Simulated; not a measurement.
## Run report: SnH5ClO, molecular dynamics (part 1 of 3)

- system: SnH5ClO
- method: RKS PBE0-D4/def2-SVP

It belongs to a series of runs on one base structure; here: dynamics from the highest image of the converged band. Figures and captions count atoms from 1; the log counts them from 0 in places.

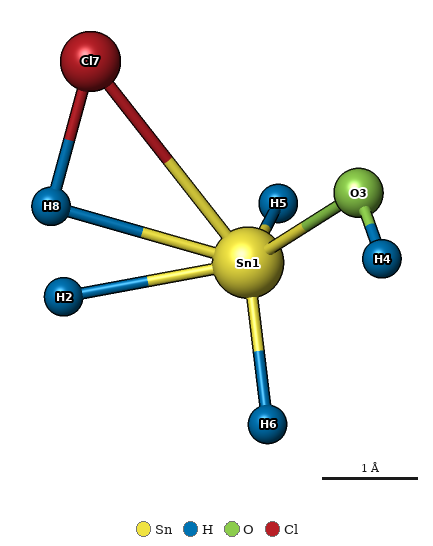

Figure 1. The input geometry (ball-and-stick view, seen at a tilt; atoms are numbered from 1 in the order of the input). Sticks mark near contacts.

Key numbers

| quantity | value |
| --- | --- |
| outcome | finished |
| mean temperature over the second half | 1836 K |
| trajectory | 200 steps, 100 fs |
| ensemble | nve |
| temperature in the input | 300.0 K |
| time step | 0.5 fs |
| potential energy (last step) | −20470.3056 eV |
| mean-field energy (last step) | −20470.2102 eV |
| largest force (length of the vector) (last step) | 2.376 eV/Å |
| hardware | 2 threads of Arm Neoverse V1, 24 GiB of memory available, shared host |
| wall time | 6.3 min (CPU time 12 min) |
| peak memory | 0.2 GiB |

Notes

So short a trajectory is not equilibrated.

The input
```yaml
crystal:
  periodic: [false, false, false]
  atoms:
    - { symbol: Sn, position_ang: [0.188185, 0.1518, -0.09593] }
    - { symbol: H, position_ang: [-0.410783, 0.092974, 1.784326] }
    - { symbol: O, position_ang: [2.008188, 0.001488, -0.855251] }
    - { symbol: H, position_ang: [2.267916, -0.925883, -0.919501] }
    - { symbol: H, position_ang: [-0.763683, 1.355334, -0.816384] }
    - { symbol: H, position_ang: [-0.383523, -1.475923, -0.213938] }
    - { symbol: Cl, position_ang: [1.275543, 1.997913, 1.618216] }
    - { symbol: H, position_ang: [0.18586, 0.856798, 1.953763] }
basis:
  gaussian: { orbitals: def2-SVP }
hamiltonian:
  xc: pbe0
  dispersion: d4
md:
  timestep: 0.5
  n_steps: 200
  ensemble: nve
  temperature: 300.0
  initial_velocities: maxwell_boltzmann
  seed: 6231
```

Launch command:
```bash
dft run input.yaml --threads 2 --pin off --max-ram 3072MiB --backend cpu --events-out ev --progress --plain --runs-dir out
```

The program's output
```
Engine: dft, aarch64-unknown-linux-gnu
Functional definition: PBE0
  parameter a = 0.25
  parameter kappa = 0.804
  parameter beta = 0.06672455060314922
  exchange = (1 - a)*pbe_x(kappa = kappa, mu = beta*pi^2/3) + a*exact_x
  correlation = pbe_c(beta = beta)
952 factors; integrals over basis functions are off by at most 3.4e-4 eV
mean field evaluation 1: about -20464.0523 eV, gradient 5.1e1 eV
mean field evaluation 2: about -20431.7175 eV, gradient 1.3e2 eV
mean field evaluation 4: about -20468.8720 eV, gradient 5.7e0 eV
mean field evaluation 8: about -20468.9849 eV, gradient 6.9e-2 eV
mean field evaluation 16: about -20468.9849 eV, gradient 3.4e-5 eV
mean field -20468.98486614 eV, -752.2213194545 hartree, gradient 3.4e-5 eV, S^2 0.000000; 0 other end points of the search recorded, 0 dependent functions left out
the calculation of the forces begins
reference -20468.98489443 eV, -752.2213204939 hartree; 26, 26 occupied and 57, 57 virtual orbitals, 952 factors
md step     0: t =     0.00 fs  T =   300.0 K  F+E_penalty+E_count = -20469.11729217 eV  E_kin = 0.232668 eV  conserved = -20468.88462417 eV  (26 SCF iters)
these checks for a lower state are left out or cut short: starts, cluster_reference, orbital_swaps, neighbouring_geometries, increment
952 factors; integrals over basis functions are off by at most 3.5e-4 eV
mean field -20468.98139714 eV, -752.2211919710 hartree, gradient 1.1e-5 eV, S^2 0.000000; 0 other end points of the search recorded, 0 dependent functions left out
the calculation of the forces begins
reference -20468.98142543 eV, -752.2211930108 hartree; 26, 26 occupied and 57, 57 virtual orbitals, 952 factors
md step     1: t =     0.50 fs  T =   295.8 K  F+E_penalty+E_count = -20469.11401060 eV  E_kin = 0.229428 eV  conserved = -20468.88458300 eV  (31 SCF iters)
[... from here on the SCF iterations and repeated set-up lines of each step are left out, up to the last step ...]
md step     2: t =     1.00 fs  T =   283.9 K  F+E_penalty+E_count = -20469.10468070 eV  E_kin = 0.220204 eV  conserved = -20468.88447642 eV  (31 SCF iters)
md step     3: t =     1.50 fs  T =   266.4 K  F+E_penalty+E_count = -20469.09097442 eV  E_kin = 0.206632 eV  conserved = -20468.88434235 eV  (31 SCF iters)
md step     4: t =     2.00 fs  T =   246.0 K  F+E_penalty+E_count = -20469.07500706 eV  E_kin = 0.190788 eV  conserved = -20468.88421868 eV  (32 SCF iters)
md step     5: t =     2.50 fs  T =   225.1 K  F+E_penalty+E_count = -20469.05874532 eV  E_kin = 0.174615 eV  conserved = -20468.88413049 eV  (32 SCF iters)
md step     6: t =     3.00 fs  T =   205.7 K  F+E_penalty+E_count = -20469.04360780 eV  E_kin = 0.159523 eV  conserved = -20468.88408460 eV  (32 SCF iters)
md step     7: t =     3.50 fs  T =   188.6 K  F+E_penalty+E_count = -20469.03035226 eV  E_kin = 0.146282 eV  conserved = -20468.88407005 eV  (32 SCF iters)
md step     8: t =     4.00 fs  T =   174.3 K  F+E_penalty+E_count = -20469.01925137 eV  E_kin = 0.135189 eV  conserved = -20468.88406282 eV  (25 SCF iters)
md step     9: t =     4.50 fs  T =   163.0 K  F+E_penalty+E_count = -20469.01046841 eV  E_kin = 0.126431 eV  conserved = -20468.88403767 eV  (24 SCF iters)
md step    10: t =     5.00 fs  T =   155.3 K  F+E_penalty+E_count = -20469.00444157 eV  E_kin = 0.120457 eV  conserved = -20468.88398463 eV  (26 SCF iters)
md step    11: t =     5.50 fs  T =   152.3 K  F+E_penalty+E_count = -20469.00202566 eV  E_kin = 0.118104 eV  conserved = -20468.88392153 eV  (26 SCF iters)
md step    12: t =     6.00 fs  T =   155.1 K  F+E_penalty+E_count = -20469.00420728 eV  E_kin = 0.120316 eV  conserved = -20468.88389119 eV  (31 SCF iters)
md step    13: t =     6.50 fs  T =   164.4 K  F+E_penalty+E_count = -20469.01145186 eV  E_kin = 0.127513 eV  conserved = -20468.88393861 eV  (30 SCF iters)
md step    14: t =     7.00 fs  T =   179.2 K  F+E_penalty+E_count = -20469.02304299 eV  E_kin = 0.138965 eV  conserved = -20468.88407754 eV  (30 SCF iters)
md step    15: t =     7.50 fs  T =   196.8 K  F+E_penalty+E_count = -20469.03688377 eV  E_kin = 0.152602 eV  conserved = -20468.88428204 eV  (30 SCF iters)
md step    16: t =     8.00 fs  T =   213.2 K  F+E_penalty+E_count = -20469.04988868 eV  E_kin = 0.165369 eV  conserved = -20468.88451922 eV  (31 SCF iters)
md step    17: t =     8.50 fs  T =   224.1 K  F+E_penalty+E_count = -20469.05859366 eV  E_kin = 0.173838 eV  conserved = -20468.88475541 eV  (26 SCF iters)
md step    18: t =     9.00 fs  T =   225.6 K  F+E_penalty+E_count = -20469.05985720 eV  E_kin = 0.174941 eV  conserved = -20468.88491588 eV  (31 SCF iters)
md step    19: t =     9.50 fs  T =   215.4 K  F+E_penalty+E_count = -20469.05196821 eV  E_kin = 0.167058 eV  conserved = -20468.88491008 eV  (31 SCF iters)
md step    20: t =    10.00 fs  T =   195.1 K  F+E_penalty+E_count = -20469.03595710 eV  E_kin = 0.151295 eV  conserved = -20468.88466212 eV  (31 SCF iters)
md step    21: t =    10.50 fs  T =   170.7 K  F+E_penalty+E_count = -20469.01659050 eV  E_kin = 0.132416 eV  conserved = -20468.88417425 eV  (31 SCF iters)
md step    22: t =    11.00 fs  T =   152.7 K  F+E_penalty+E_count = -20469.00203018 eV  E_kin = 0.118403 eV  conserved = -20468.88362717 eV  (31 SCF iters)
md step    23: t =    11.50 fs  T =   151.5 K  F+E_penalty+E_count = -20469.00088595 eV  E_kin = 0.117534 eV  conserved = -20468.88335241 eV  (31 SCF iters)
md step    24: t =    12.00 fs  T =   172.5 K  F+E_penalty+E_count = -20469.01732329 eV  E_kin = 0.133749 eV  conserved = -20468.88357433 eV  (32 SCF iters)
md step    25: t =    12.50 fs  T =   211.2 K  F+E_penalty+E_count = -20469.04792936 eV  E_kin = 0.163763 eV  conserved = -20468.88416589 eV  (31 SCF iters)
md step    26: t =    13.00 fs  T =   256.4 K  F+E_penalty+E_count = -20469.08363780 eV  E_kin = 0.198889 eV  conserved = -20468.88474886 eV  (32 SCF iters)
md step    27: t =    13.50 fs  T =   296.9 K  F+E_penalty+E_count = -20469.11528501 eV  E_kin = 0.230263 eV  conserved = -20468.88502151 eV  (31 SCF iters)
md step    28: t =    14.00 fs  T =   326.6 K  F+E_penalty+E_count = -20469.13822151 eV  E_kin = 0.253291 eV  conserved = -20468.88493037 eV  (31 SCF iters)
md step    29: t =    14.50 fs  T =   346.5 K  F+E_penalty+E_count = -20469.15334348 eV  E_kin = 0.268719 eV  conserved = -20468.88462410 eV  (32 SCF iters, 3 dispersion substeps)
md step    30: t =    15.00 fs  T =   362.3 K  F+E_penalty+E_count = -20469.16529628 eV  E_kin = 0.281019 eV  conserved = -20468.88427736 eV  (31 SCF iters, 3 dispersion substeps)
md step    31: t =    15.50 fs  T =   381.2 K  F+E_penalty+E_count = -20469.17964930 eV  E_kin = 0.295624 eV  conserved = -20468.88402526 eV  (31 SCF iters, 3 dispersion substeps)
md step    32: t =    16.00 fs  T =   407.9 K  F+E_penalty+E_count = -20469.20028790 eV  E_kin = 0.316384 eV  conserved = -20468.88390349 eV  (31 SCF iters, 3 dispersion substeps)
md step    33: t =    16.50 fs  T =   444.4 K  F+E_penalty+E_count = -20469.22855077 eV  E_kin = 0.344685 eV  conserved = -20468.88386579 eV  (31 SCF iters, 3 dispersion substeps)
md step    34: t =    17.00 fs  T =   490.6 K  F+E_penalty+E_count = -20469.26440716 eV  E_kin = 0.380518 eV  conserved = -20468.88388867 eV  (26 SCF iters, 3 dispersion substeps)
md step    35: t =    17.50 fs  T =   545.9 K  F+E_penalty+E_count = -20469.30735439 eV  E_kin = 0.423355 eV  conserved = -20468.88399977 eV  (31 SCF iters, 3 dispersion substeps)
md step    36: t =    18.00 fs  T =   608.6 K  F+E_penalty+E_count = -20469.35632737 eV  E_kin = 0.472042 eV  conserved = -20468.88428580 eV  (31 SCF iters, 3 dispersion substeps)
md step    37: t =    18.50 fs  T =   674.5 K  F+E_penalty+E_count = -20469.40802219 eV  E_kin = 0.523152 eV  conserved = -20468.88487011 eV  (31 SCF iters, 3 dispersion substeps)
md step    38: t =    19.00 fs  T =   733.1 K  F+E_penalty+E_count = -20469.45420565 eV  E_kin = 0.568573 eV  conserved = -20468.88563217 eV  (30 SCF iters, 3 dispersion substeps)
md step    39: t =    19.50 fs  T =   771.3 K  F+E_penalty+E_count = -20469.48429771 eV  E_kin = 0.598220 eV  conserved = -20468.88607780 eV  (31 SCF iters, 3 dispersion substeps)
md step    40: t =    20.00 fs  T =   784.1 K  F+E_penalty+E_count = -20469.49371145 eV  E_kin = 0.608150 eV  conserved = -20468.88556160 eV  (31 SCF iters, 3 dispersion substeps)
md step    41: t =    20.50 fs  T =   784.7 K  F+E_penalty+E_count = -20469.49266051 eV  E_kin = 0.608617 eV  conserved = -20468.88404322 eV  (31 SCF iters, 3 dispersion substeps)
md step    42: t =    21.00 fs  T =   802.3 K  F+E_penalty+E_count = -20469.50499246 eV  E_kin = 0.622203 eV  conserved = -20468.88278930 eV  (31 SCF iters, 3 dispersion substeps)
md step    43: t =    21.50 fs  T =   858.7 K  F+E_penalty+E_count = -20469.54918741 eV  E_kin = 0.665943 eV  conserved = -20468.88324445 eV  (31 SCF iters, 3 dispersion substeps)
md step    44: t =    22.00 fs  T =   945.8 K  F+E_penalty+E_count = -20469.61846126 eV  E_kin = 0.733493 eV  conserved = -20468.88496834 eV  (32 SCF iters, 3 dispersion substeps)
md step    45: t =    22.50 fs  T =  1032.4 K  F+E_penalty+E_count = -20469.68695016 eV  E_kin = 0.800695 eV  conserved = -20468.88625489 eV  (31 SCF iters, 3 dispersion substeps)
md step    46: t =    23.00 fs  T =  1093.0 K  F+E_penalty+E_count = -20469.73395781 eV  E_kin = 0.847662 eV  conserved = -20468.88629534 eV  (32 SCF iters, 3 dispersion substeps)
md step    47: t =    23.50 fs  T =  1123.8 K  F+E_penalty+E_count = -20469.75710585 eV  E_kin = 0.871604 eV  conserved = -20468.88550218 eV  (31 SCF iters, 3 dispersion substeps)
md step    48: t =    24.00 fs  T =  1138.7 K  F+E_penalty+E_count = -20469.76769301 eV  E_kin = 0.883093 eV  conserved = -20468.88460007 eV  (32 SCF iters, 3 dispersion substeps)
md step    49: t =    24.50 fs  T =  1154.4 K  F+E_penalty+E_count = -20469.77934169 eV  E_kin = 0.895326 eV  conserved = -20468.88401618 eV  (31 SCF iters, 3 dispersion substeps)
md step    50: t =    25.00 fs  T =  1181.7 K  F+E_penalty+E_count = -20469.80021228 eV  E_kin = 0.916469 eV  conserved = -20468.88374317 eV  (31 SCF iters, 3 dispersion substeps)
md step    51: t =    25.50 fs  T =  1224.8 K  F+E_penalty+E_count = -20469.83366916 eV  E_kin = 0.949922 eV  conserved = -20468.88374748 eV  (27 SCF iters, 3 dispersion substeps)
md step    52: t =    26.00 fs  T =  1283.8 K  F+E_penalty+E_count = -20469.87967087 eV  E_kin = 0.995628 eV  conserved = -20468.88404251 eV  (31 SCF iters, 3 dispersion substeps)
md step    53: t =    26.50 fs  T =  1353.6 K  F+E_penalty+E_count = -20469.93452493 eV  E_kin = 1.049822 eV  conserved = -20468.88470304 eV  (31 SCF iters, 3 dispersion substeps)
md step    54: t =    27.00 fs  T =  1422.2 K  F+E_penalty+E_count = -20469.98875302 eV  E_kin = 1.103028 eV  conserved = -20468.88572517 eV  (31 SCF iters, 3 dispersion substeps)
md step    55: t =    27.50 fs  T =  1470.3 K  F+E_penalty+E_count = -20470.02688878 eV  E_kin = 1.140288 eV  conserved = -20468.88660101 eV  (31 SCF iters, 3 dispersion substeps)
md step    56: t =    28.00 fs  T =  1483.3 K  F+E_penalty+E_count = -20470.03686933 eV  E_kin = 1.150419 eV  conserved = -20468.88645082 eV  (31 SCF iters, 3 dispersion substeps)
md step    57: t =    28.50 fs  T =  1468.1 K  F+E_penalty+E_count = -20470.02342374 eV  E_kin = 1.138630 eV  conserved = -20468.88479396 eV  (31 SCF iters, 3 dispersion substeps)
md step    58: t =    29.00 fs  T =  1457.3 K  F+E_penalty+E_count = -20470.01304368 eV  E_kin = 1.130241 eV  conserved = -20468.88280258 eV  (32 SCF iters, 3 dispersion substeps)
md step    59: t =    29.50 fs  T =  1486.1 K  F+E_penalty+E_count = -20470.03523293 eV  E_kin = 1.152542 eV  conserved = -20468.88269096 eV  (31 SCF iters, 3 dispersion substeps)
md step    60: t =    30.00 fs  T =  1556.2 K  F+E_penalty+E_count = -20470.09153129 eV  E_kin = 1.206900 eV  conserved = -20468.88463146 eV  (31 SCF iters, 3 dispersion substeps)
md step    61: t =    30.50 fs  T =  1633.4 K  F+E_penalty+E_count = -20470.15326003 eV  E_kin = 1.266816 eV  conserved = -20468.88644418 eV  (31 SCF iters, 3 dispersion substeps)
md step    62: t =    31.00 fs  T =  1682.9 K  F+E_penalty+E_count = -20470.19188577 eV  E_kin = 1.305191 eV  conserved = -20468.88669483 eV  (31 SCF iters, 3 dispersion substeps)
md step    63: t =    31.50 fs  T =  1696.2 K  F+E_penalty+E_count = -20470.20123814 eV  E_kin = 1.315496 eV  conserved = -20468.88574230 eV  (31 SCF iters, 3 dispersion substeps)
md step    64: t =    32.00 fs  T =  1688.9 K  F+E_penalty+E_count = -20470.19434588 eV  E_kin = 1.309806 eV  conserved = -20468.88453976 eV  (31 SCF iters, 3 dispersion substeps)
md step    65: t =    32.50 fs  T =  1683.4 K  F+E_penalty+E_count = -20470.18928562 eV  E_kin = 1.305565 eV  conserved = -20468.88372108 eV  (31 SCF iters, 3 dispersion substeps)
md step    66: t =    33.00 fs  T =  1695.3 K  F+E_penalty+E_count = -20470.19822114 eV  E_kin = 1.314812 eV  conserved = -20468.88340942 eV  (31 SCF iters, 3 dispersion substeps)
md step    67: t =    33.50 fs  T =  1730.2 K  F+E_penalty+E_count = -20470.22543362 eV  E_kin = 1.341890 eV  conserved = -20468.88354405 eV  (32 SCF iters, 3 dispersion substeps)
md step    68: t =    34.00 fs  T =  1785.7 K  F+E_penalty+E_count = -20470.26901182 eV  E_kin = 1.384915 eV  conserved = -20468.88409684 eV  (31 SCF iters, 3 dispersion substeps)
md step    69: t =    34.50 fs  T =  1851.6 K  F+E_penalty+E_count = -20470.32106842 eV  E_kin = 1.435994 eV  conserved = -20468.88507471 eV  (26 SCF iters, 3 dispersion substeps)
md step    70: t =    35.00 fs  T =  1909.1 K  F+E_penalty+E_count = -20470.36687809 eV  E_kin = 1.480635 eV  conserved = -20468.88624328 eV  (31 SCF iters, 3 dispersion substeps)
md step    71: t =    35.50 fs  T =  1937.0 K  F+E_penalty+E_count = -20470.38914513 eV  E_kin = 1.502260 eV  conserved = -20468.88688509 eV  (30 SCF iters, 3 dispersion substeps)
md step    72: t =    36.00 fs  T =  1926.4 K  F+E_penalty+E_count = -20470.38014184 eV  E_kin = 1.494041 eV  conserved = -20468.88610073 eV  (31 SCF iters, 3 dispersion substeps)
md step    73: t =    36.50 fs  T =  1895.9 K  F+E_penalty+E_count = -20470.35430014 eV  E_kin = 1.470376 eV  conserved = -20468.88392424 eV  (32 SCF iters, 3 dispersion substeps)
md step    74: t =    37.00 fs  T =  1886.2 K  F+E_penalty+E_count = -20470.34520482 eV  E_kin = 1.462893 eV  conserved = -20468.88231184 eV  (31 SCF iters, 3 dispersion substeps)
md step    75: t =    37.50 fs  T =  1925.4 K  F+E_penalty+E_count = -20470.37647361 eV  E_kin = 1.493289 eV  conserved = -20468.88318460 eV  (31 SCF iters, 3 dispersion substeps)
md step    76: t =    38.00 fs  T =  1998.4 K  F+E_penalty+E_count = -20470.43539418 eV  E_kin = 1.549891 eV  conserved = -20468.88550286 eV  (31 SCF iters, 3 dispersion substeps)
md step    77: t =    38.50 fs  T =  2063.3 K  F+E_penalty+E_count = -20470.48711385 eV  E_kin = 1.600234 eV  conserved = -20468.88687988 eV  (31 SCF iters, 3 dispersion substeps)
md step    78: t =    39.00 fs  T =  2091.6 K  F+E_penalty+E_count = -20470.50878120 eV  E_kin = 1.622195 eV  conserved = -20468.88658576 eV  (31 SCF iters, 3 dispersion substeps)
md step    79: t =    39.50 fs  T =  2085.1 K  F+E_penalty+E_count = -20470.50247512 eV  E_kin = 1.617090 eV  conserved = -20468.88538507 eV  (31 SCF iters, 3 dispersion substeps)
md step    80: t =    40.00 fs  T =  2064.7 K  F+E_penalty+E_count = -20470.48547227 eV  E_kin = 1.601281 eV  conserved = -20468.88419163 eV  (31 SCF iters, 3 dispersion substeps)
md step    81: t =    40.50 fs  T =  2053.2 K  F+E_penalty+E_count = -20470.47585745 eV  E_kin = 1.592378 eV  conserved = -20468.88347945 eV  (31 SCF iters, 3 dispersion substeps)
md step    82: t =    41.00 fs  T =  2064.2 K  F+E_penalty+E_count = -20470.48424798 eV  E_kin = 1.600916 eV  conserved = -20468.88333188 eV  (31 SCF iters, 3 dispersion substeps)
md step    83: t =    41.50 fs  T =  2100.5 K  F+E_penalty+E_count = -20470.51278307 eV  E_kin = 1.629051 eV  conserved = -20468.88373256 eV  (31 SCF iters, 3 dispersion substeps)
md step    84: t =    42.00 fs  T =  2154.6 K  F+E_penalty+E_count = -20470.55563351 eV  E_kin = 1.670985 eV  conserved = -20468.88464882 eV  (31 SCF iters, 3 dispersion substeps)
md step    85: t =    42.50 fs  T =  2208.9 K  F+E_penalty+E_count = -20470.59902937 eV  E_kin = 1.713101 eV  conserved = -20468.88592883 eV  (31 SCF iters, 3 dispersion substeps)
```
